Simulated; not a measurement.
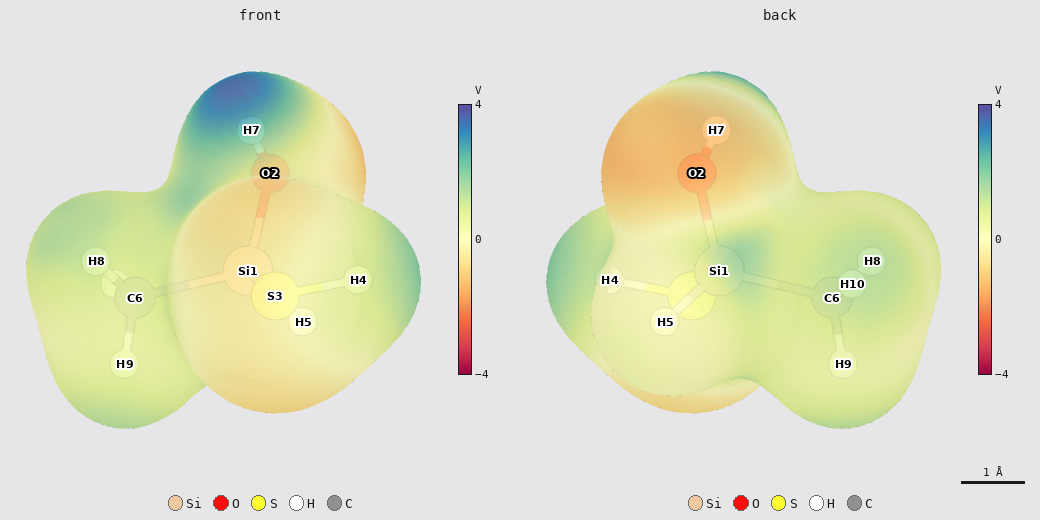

CH6OSSi. The electrostatic potential painted on the density surface at 0.004 e/bohr³, seen from the front and from behind; the colour scale runs from red (negative) to blue (positive).

The reactant side of a reaction path; geometry: PBE0-D4/def2-TZVP.

Method: RKS PBE0-D4/def2-TZVPP.

```yaml
atoms:
  - { symbol: Si, position_ang: [-0.2770, 0.3909, -0.2103] }
  - { symbol: O, position_ang: [0.8990, 1.4963, -0.5321] }
  - { symbol: S, position_ang: [-0.4818, -1.0290, -1.8016] }
  - { symbol: H, position_ang: [-0.8209, -0.1089, -2.7202] }
  - { symbol: H, position_ang: [-1.5059, 1.2057, -0.0751] }
  - { symbol: C, position_ang: [0.0610, -0.6226, 1.3098] }
  - { symbol: H, position_ang: [1.7361, 1.1577, -0.8546] }
  - { symbol: H, position_ang: [0.9496, -1.2462, 1.1824] }
  - { symbol: H, position_ang: [-0.7846, -1.2775, 1.5333] }
  - { symbol: H, position_ang: [0.2245, 0.0334, 2.1682] }
```

**Which sites attract a positive test charge, and which a negative one?**

A positive charge is drawn to the negative regions and a negative charge to the positive ones. The most negative region (about −1.4 V) lies over O2, the most positive (about +3.5 V) over H7. O2 is a likely acceptor of a hydrogen bond.

The PBE0-D4/def2-TZVPP run behind this (10 atoms in its input) took 2.3 s of wall time on 4 threads of Intel Xeon at 2.7 GHz. Command: `dft run in.yaml --threads 4 --pin off --events-out ev --progress --plain --max-ram 9574MiB`. The host was shared, so the time is rough. The program was a development build.
